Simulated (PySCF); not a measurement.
# Run report: C6H4F3N, NMR shielding calculation

- system: C6H4F3N (2-(trifluoromethyl)pyridine), SMILES FC(F)(F)c1ccccn1
- method: GIAO PBE0/pcseg-1 NMR shielding, non-relativistic, gas phase (PySCF 2.14.0)

Some settings of this run were made unusual or wrong on purpose. The geometry comes from this level: GFN2-xTB.

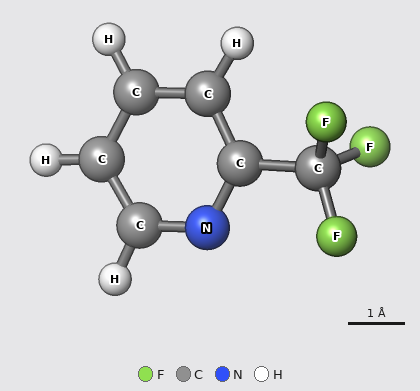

*The structure (ball-and-stick view, seen at a tilt).*

Input file
```
{"job": {"kind": "nmr", "xc": "PBE0", "basis": "pcseg-1", "pop": false, "scf": {"level_shift": 0.9, "max_cycle": 55}}, "charge": 0, "multiplicity": 1}
F      2.635370     0.115788    -1.269152
C      2.176331    -0.090276    -0.018982
F      2.671750     0.918105     0.723784
F      2.741245    -1.210727     0.422284
C      0.665702    -0.115926     0.016710
C     -0.041716     1.068267    -0.147106
C     -1.426168     0.995382    -0.122113
C     -2.027836    -0.239477     0.060577
C     -1.217106    -1.356551     0.210209
N      0.101081    -1.298338     0.188130
H      0.477049     2.003814    -0.284050
H     -2.021234     1.888081    -0.243035
H     -3.101636    -0.335167     0.086621
H     -1.633511    -2.343446     0.353955
```

The first line tells a small driver script what to run in PySCF; the rest is the geometry in Å.

Run on 1 CPU thread, shared host.

Launch command:
```bash
OMP_NUM_THREADS=1 python <driver script> task.json out
```

The program's output
```
final grid: 134544 points
cycle   1  E = -584.1848746332  dE =  2.223e+00  |g| = 1.320e+00  |ddm| = 4.028e+00
cycle   2  E = -584.5446279312  dE = -3.598e-01  |g| = 4.884e-01  |ddm| = 1.121e+00
cycle   3  E = -584.5844911417  dE = -3.986e-02  |g| = 1.761e-01  |ddm| = 3.896e-01
cycle   4  E = -584.5919061232  dE = -7.415e-03  |g| = 7.899e-02  |ddm| = 2.123e-01
cycle   5  E = -584.5938172703  dE = -1.911e-03  |g| = 3.437e-02  |ddm| = 1.214e-01
cycle   6  E = -584.5943544781  dE = -5.372e-04  |g| = 1.873e-02  |ddm| = 7.462e-02
cycle   7  E = -584.5945501794  dE = -1.957e-04  |g| = 1.134e-02  |ddm| = 4.392e-02
cycle   8  E = -584.5946283428  dE = -7.816e-05  |g| = 7.460e-03  |ddm| = 2.781e-02
cycle   9  E = -584.5946632330  dE = -3.489e-05  |g| = 5.116e-03  |ddm| = 1.659e-02
cycle  10  E = -584.5946794856  dE = -1.625e-05  |g| = 3.828e-03  |ddm| = 1.004e-02
cycle  11  E = -584.5946879700  dE = -8.484e-06  |g| = 2.839e-03  |ddm| = 6.176e-03
cycle  12  E = -584.5946923730  dE = -4.403e-06  |g| = 2.224e-03  |ddm| = 3.963e-03
cycle  13  E = -584.5946947670  dE = -2.394e-06  |g| = 1.781e-03  |ddm| = 2.612e-03
cycle  14  E = -584.5946961331  dE = -1.366e-06  |g| = 1.410e-03  |ddm| = 1.761e-03
cycle  15  E = -584.5946969266  dE = -7.935e-07  |g| = 1.096e-03  |ddm| = 1.258e-03
cycle  16  E = -584.5946973832  dE = -4.566e-07  |g| = 8.321e-04  |ddm| = 8.935e-04
cycle  17  E = -584.5946976178  dE = -2.346e-07  |g| = 6.789e-04  |ddm| = 6.305e-04
cycle  18  E = -584.5946977580  dE = -1.402e-07  |g| = 5.427e-04  |ddm| = 4.601e-04
cycle  19  E = -584.5946978421  dE = -8.413e-08  |g| = 4.235e-04  |ddm| = 3.401e-04
cycle  20  E = -584.5946978919  dE = -4.977e-08  |g| = 3.270e-04  |ddm| = 2.541e-04
cycle  21  E = -584.5946979211  dE = -2.918e-08  |g| = 2.517e-04  |ddm| = 1.914e-04
cycle  22  E = -584.5946979382  dE = -1.707e-08  |g| = 1.924e-04  |ddm| = 1.436e-04
cycle  23  E = -584.5946979481  dE = -9.982e-09  |g| = 1.469e-04  |ddm| = 1.086e-04
cycle  24  E = -584.5946979539  dE = -5.750e-09  |g| = 1.139e-04  |ddm| = 8.263e-05
cycle  25  E = -584.5946979573  dE = -3.402e-09  |g| = 8.809e-05  |ddm| = 6.309e-05
cycle  26  E = -584.5946979593  dE = -2.005e-09  |g| = 6.849e-05  |ddm| = 4.854e-05
cycle  27  E = -584.5946979605  dE = -1.193e-09  |g| = 5.322e-05  |ddm| = 3.733e-05
cycle  28  E = -584.5946979612  dE = -7.112e-10  |g| = 4.103e-05  |ddm| = 2.861e-05
cycle  29  E = -584.5946979616  dE = -4.179e-10  |g| = 3.143e-05  |ddm| = 2.186e-05
level shift removed, Fock matrix diagonalised once more
converged SCF energy = -584.5946979616

GIAO shielding tensors (ppm)
atom      isotropic    diamagn.    paramagn.     s11        s22        s33       span
  0 F      247.559     473.034    -225.474    167.615    238.393    336.670    169.055
  1 C       62.005     239.925    -177.919     52.417     59.067     74.532     22.115
  2 F      258.283     473.863    -215.579    183.625    241.937    349.288    165.663
  3 F      277.499     469.893    -192.394    204.932    285.803    341.763    136.831
  4 C       37.170     257.634    -220.464    -61.725     29.986    143.248    204.973
  5 C       68.516     255.335    -186.820    -37.190     52.955    189.781    226.971
  6 C       54.614     252.253    -197.639    -56.579     27.679    192.741    249.320
  7 C       65.689     257.419    -191.731    -43.720     53.535    187.251    230.972
  8 C       43.188     250.555    -207.367    -60.287     30.081    159.769    220.056
  9 N      -65.499     330.626    -396.125   -373.171   -133.593    310.266    683.436
 10 H       23.917      31.516      -7.599     20.206     22.113     29.430      9.224
 11 H       23.740      30.225      -6.485     20.444     23.676     27.099      6.655
 12 H       24.321      30.251      -5.930     21.672     23.913     27.379      5.707
 13 H       22.810      29.514      -6.704     18.490     23.542     26.398      7.908
```

Outcome

```csv
quantity,value
outcome,converged
total energy,−584.594698 hartree
HOMO,−8.16 eV
LUMO,−1.49 eV
dipole moment,4.38 D
"isotropic shielding, F",247.6 to 277.5 ppm
"isotropic shielding, C",37.2 to 68.5 ppm
"isotropic shielding, N",−65.5 ppm
"isotropic shielding, H",22.8 to 24.3 ppm
wall time,32 s
peak memory,0.75 GiB
```

Some settings of this run were drawn to be unusual or wrong. It converged; results that depend on the unusual settings are not reference values.

Hardware: one thread of Arm Neoverse V2. The machine was shared with other jobs.
